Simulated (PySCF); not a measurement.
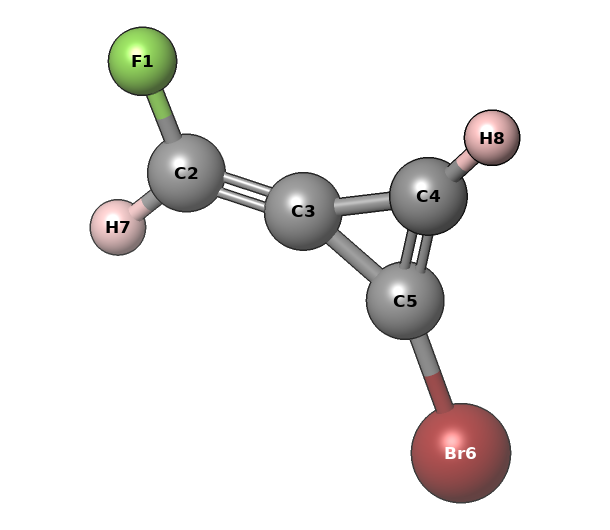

Depth is shown by fading: the farther an atom, the more it takes the colour of the background. The geometry was computed by an optimisation with PBE0-D3(BJ)/def2-SVP. No frequency run is at hand to confirm it as a minimum.

Find the stereocentres and stereogenic double bonds.

Double bonds: C2=C3.

Give the R/S and E/Z labels.

C2=C3: E.

Write the isomeric SMILES.

F/C=C1C=C\1Br

The PBE0-D3(BJ)/def2-SVP geometry optimisation behind this (8 atoms in its input) took 38 s of wall time on one thread of Arm Neoverse V1, with a peak memory of 0.44 GiB. The host was shared with other jobs, which can slow a run.
